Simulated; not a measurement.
# Layer-resolved density of states of O/Li(110)

The density of states of O/Li(110), projected onto the atoms of each layer (r²SCAN, 6 × 6 k-points in the plane). Symbols along the top name the layers, the dashed line is the Fermi level. The brightest or darkest 1 % of values share one colour.

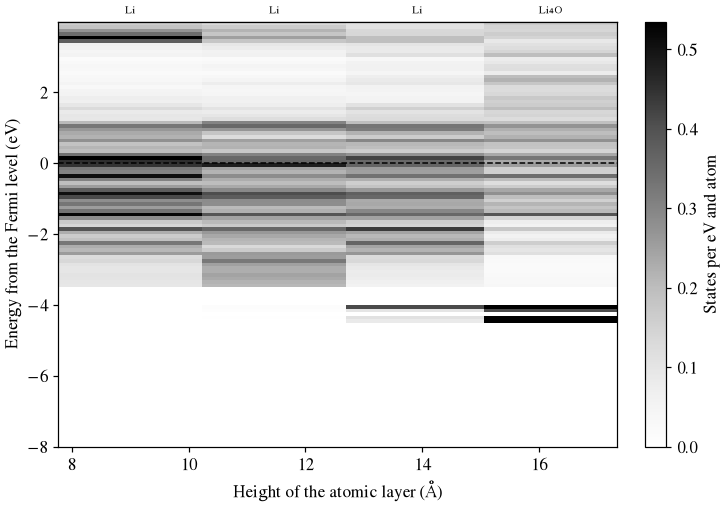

The filled Li₄O states in this window gather around −4.4 eV: 70 % of them lie within 0.75 eV of it. Within 1 eV of the Fermi level the Li layer at 9.0 Å has the most states, 0.33 per eV and atom, and the Li₄O layer at 16.2 Å the fewest, 0.22. There is one O atom to 34.5 Å² of surface. O sits on the upper face alone. The lower face is bare.

Unless a measurement is named, the values are calculated.

Cost of the run (relaxation of atoms and DOS, r2SCAN, Li16O, 17 atoms, k-mesh 6×6×1, cutoff 500 eV): 4 min of wall time on 4 threads of Intel Xeon 6975P-C (Granite Rapids), shared host.
